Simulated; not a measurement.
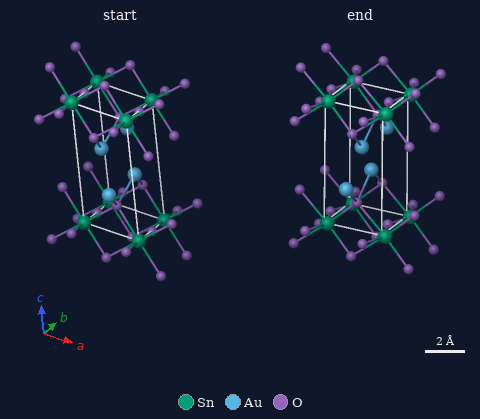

The structure of solid SnAu2O3 (built on the NaPr2Se3-71 type type) before (left) and after (right) a relaxation, at one scale.

Style: ball-and-stick. Shown: the cell of the calculation, reduced to other axes, slightly off an axis. Lengths and directions refer to the drawn axes.

Case: shaken.

The calculation used an electronic-structure code, DFT, PBEsol, plane waves, PAW. (plane-wave cutoff 420 eV; k-point mesh 8 × 8 × 8; occupations fermi dirac; smearing width 0.05 eV; no spin polarisation; cell and atoms relaxed; force threshold 0.01 eV/Å; at most 120 steps)

Question: Describe what moved and what it gained.

Answer: The run was cut off at its time limit before the relaxation converged, so the last structure is only a point on the way. The largest move relative to the cell is that of an Au atom, 0.62 Å roughly along +a. Largest moves by element: Au 0.62 Å, O 0.35 Å, Sn 0.18 Å. The drawn cell changes as follows: a 3.090 → 3.182 Å (+3.0 %), b 3.820 → 3.676 Å (−3.8 %), c 7.252 → 7.456 Å (+2.8 %), α 104.9° → 104.3°, β 101.6° → 90.5°, γ 90.9° → 90.0°; the volume changes by +4.6 %. Near-neighbour distances that change, for instance: Au–Au 2.894 → 2.555 Å, Au–Au 2.847 → 2.555 Å, O–Sn 2.101 → 2.257 Å, O–Sn 2.139 → 2.258 Å. Bond angles that change, for instance: O–Sn–O 175.3° → 147.0°, Sn–O–Sn 175.3° → 147.0°, O–Sn–O 94.3° → 77.5°. The space group (tolerance 0.01 Å) goes from P1 (No. 1) to Cm (No. 8). The energy falls by 141 meV per atom in 22 accepted moves (26 points after the start). The largest force component goes from 4.8 to 0.0025 eV/Å. Pressure: 2.66 GPa at the start and 0.01 GPa at the end. The line search rejected the trial step at point 25 of the run. The SCF was repeated 3 times at an unchanged geometry on a basis and grid sized afresh for the cell, which shifted the energy by 5.9 meV per atom at most. Cost: 25 min on 2 threads of Arm Neoverse V2, on a shared host, peak memory 0.91 GiB.
